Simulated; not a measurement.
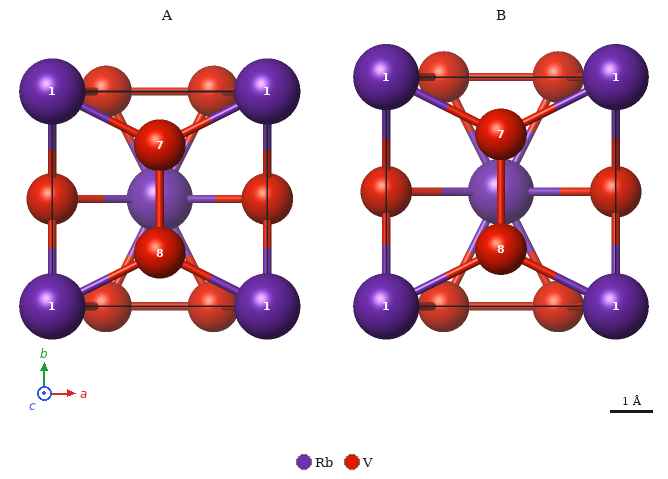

Two geometries of a crystal of RbV3 (built on the A15_223 type) (coarse preliminary run), drawn at one scale. One is the start of a relaxation, the other its converged end. The picture is a ball-and-stick view of the cell of the calculation, seen along the c axis.

These are results of an electronic-structure code, DFT PBE, scalar-relativistic, plane waves, PAW, not measurements. Settings: plane-wave cutoff 420 eV; k-point mesh 4 × 4 × 4; occupations gaussian; smearing width 0.1 eV; collinear spin; cell and atoms relaxed; force threshold 0.04 eV/Å; at most 70 steps.

> Which geometry has the lower energy?

Structure A is the relaxed one. Case: A15 type (Pm-3n, No. 223). The atoms keep their places relative to the cell (all moves are under 0.005 Å). Cell: a = b = c 5.488 → 5.143 Å (−6.3 %). Volume −17.7 %. Some distances before and after: Rb–V 3.068 → 2.875 Å, V–V 2.744 → 2.572 Å. The space group stays Pm-3n (No. 223). Over 3 accepted moves (4 points after the start) the energy falls by 134 meV per atom. All forces vanish by symmetry, so only the cell relaxes. The pressure goes from −8.83 to −0.18 GPa. At 1 point the geometry stayed and the basis and grid were re-selected for the new cell (energy shift of 0.8 meV per atom at most each time). The program noted that the starting moments weren't kept.

Run time: the PBE cell relaxation behind this (8 atoms in its input) needed 2.2 min on one thread of Intel Xeon Platinum 8488C (Sapphire Rapids), with a peak memory of 0.58 GiB. The command was `dft run input.yaml --threads 1 --pin off --max-ram 2560MiB --backend cpu --events-out ev --progress --plain --runs-dir out`. The host was shared, so the time is rough. The program was a development build.
